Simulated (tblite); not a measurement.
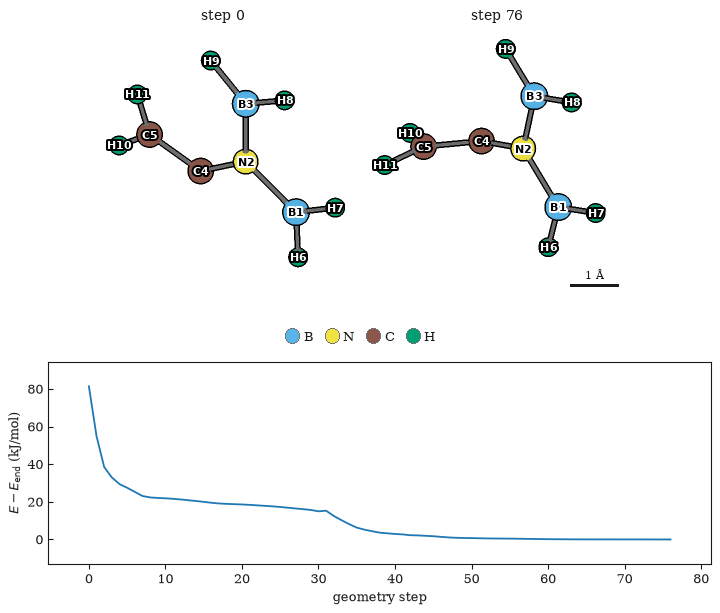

First and last geometry of a relaxation of C2H6B2N (multiplicity 2), with the history of the run. A ball-and-stick model, seen from a free direction.

Theory: tblite, GFN2-xTB geometry optimisation, gas phase. 

Q: Read the history and describe the run.

A: It converged. The largest move after the best rigid fit is that of H11, 1.58 Å. By element the largest moves are H 1.58 Å, C 0.67 Å, B 0.35 Å, N 0.30 Å. Some distances before and after: N2–B3 1.542 → 1.434 Å, N2–C4 1.442 → 1.338 Å, B1–N2 1.511 → 1.435 Å, C4–C5 1.335 → 1.293 Å. Bond angles that change, for instance: N2–C4–C5 124.3° → 148.1°, B3–N2–C4 124.5° → 118.7°, H6–B1–H7 117.8° → 122.4°. Among other motions, groups turn about N2–C4 by about 80°. Over 76 geometry steps the energy falls by 81.4 kJ/mol. Cost: 0.26 s on 1 thread of Intel(R) Xeon(R) Platinum 8488C (shared host).

| step | E − E(0), kJ/mol |
| --- | --- |
| 0 | 0.00 |
| 1 | -26.56 |
| 2 | -42.95 |
| 3 | -48.47 |
| 4 | -52.00 |
| 5 | -53.97 |
| 6 | -56.15 |
| 7 | -58.34 |
| 8 | -59.10 |
| 9 | -59.37 |
| 10 | -59.56 |
| 13 | -60.59 |
| 17 | -62.31 |
| 20 | -62.84 |
| 24 | -63.84 |
| 27 | -64.96 |
| 31 | -66.16 |
| 34 | -73.28 |
| 38 | -77.82 |
| 41 | -78.75 |
| 45 | -79.72 |
| 48 | -80.55 |
| 52 | -80.89 |
| 55 | -81.00 |
| 59 | -81.24 |
| 62 | -81.35 |
| 66 | -81.40 |
| 69 | -81.41 |
| 73 | -81.43 |
| 76 | -81.44 |
